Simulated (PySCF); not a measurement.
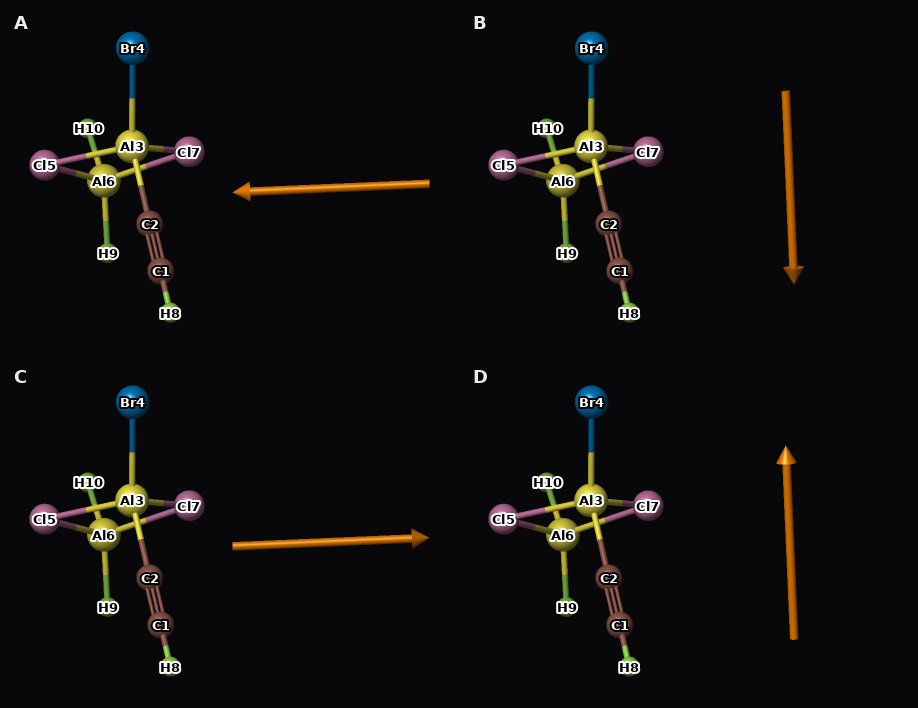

The same molecule four times, each with an arrow. Computed geometry: GFN2-xTB optimisation. No frequency run is at hand to confirm it as a minimum. Level of theory: ωB97X-D/def2-SVPD, gas phase (PySCF 2.14.0).

Which arrow points along the dipole moment, from the negative to the positive end?

Answer. B. The dipole moment is 1.10 D; it points from the side of Br4 to the side of H8 (the outermost atoms at the two ends).

The geometry is semi-empirical. Around Al, Br such bond lengths and angles can be off by a tenth of an ångström or more and by several degrees, and values that hang on the shape move with them.

Time and hardware: the TDDFT wB97X-D/def2-SVPD run behind this (10 atoms in its input) needed 1.7 min of wall time on one thread of Arm Neoverse N1, with a peak memory of 0.92 GiB. The host was shared with other jobs.
